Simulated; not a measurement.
# 46B₂O₃–32SiO₂–11MgO–11CaO (mol %) glass: a cell of the computed structure

A 46B₂O₃–32SiO₂–11MgO–11CaO (mol %) glass at 2.46 g/cm³. 137 atoms were melted at 3000 K with Guillot and Sator's pair potential (2007) with the boron terms of Wang and co-workers (2018) and cooled to 300 K at 10 K/ps; the structure is a snapshot at 300 K. The frame is the periodic cell; solids at its faces reach over the edge.

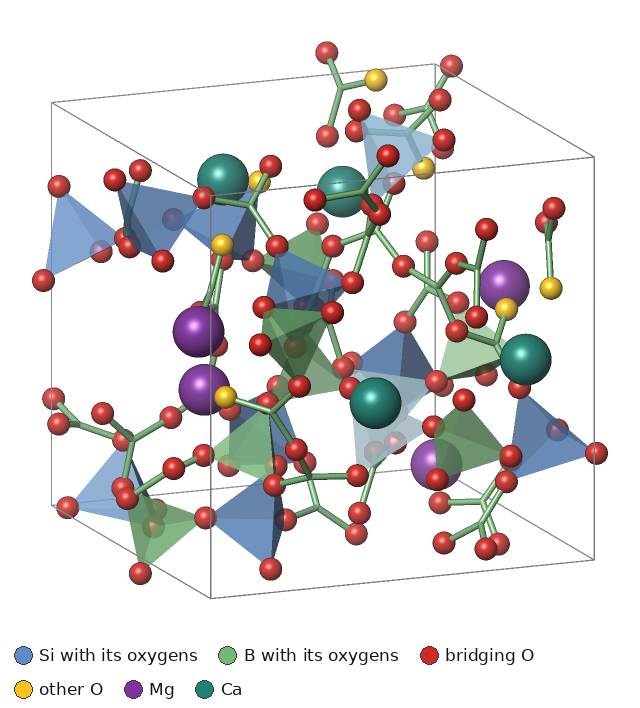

Each solid has a Si or B atom inside and that atom's oxygens at its corners; atoms with fewer than four oxygens are drawn with sticks. 74 of the 83 oxygens (red) bridge: they belong to two or more such atoms. The other 9 (yellow) don't. Neighbouring groups share one corner each, never an edge.

Measured cost: 25 s on 8 threads of Arm Neoverse V1, shared host (SCF and DOS, PBE, Ca4Mg4Si12B34O83, 137 atoms, k-mesh 1×1×1, cutoff 420 eV).
